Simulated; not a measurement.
# 1T-ZrSSe 5 layers: how its atoms lie

1T-ZrSSe 5 layers; a = 3.689 Å in the plane. The picture shows the structure after relaxing cell and atoms with PBE with D3(BJ) dispersion.

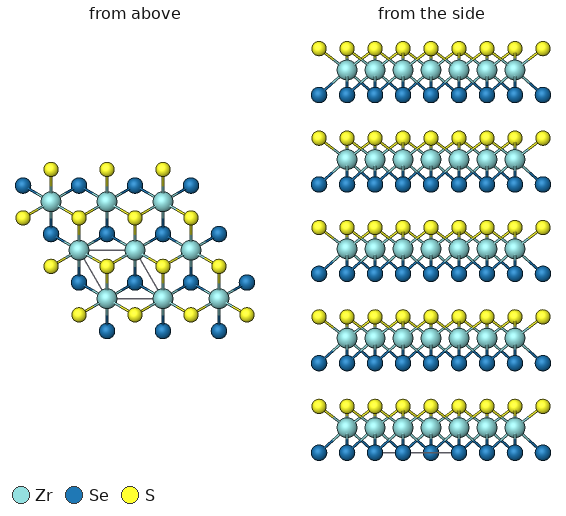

Five layers lie on one another. The gap between them, from the highest nuclei of one to the lowest of the next, measures 2.84 or 2.85 Å, and no bonds cross it. The closest atoms on its two sides are 3.55 Å apart. Each Zr has three S and three Se neighbours, 2.55–2.70 Å away, at the corners of an octahedron. Seen from above, the upper and lower neighbours of Zr show at different places, turned by about 60°, which tells the octahedron from a prism.

The run (cell relaxation, PBE-D3(BJ), ZrSeS, 15 atoms, k-mesh 12×12×1, cutoff 420 eV) took 19 min on 4 threads of Arm Neoverse V2, shared host.
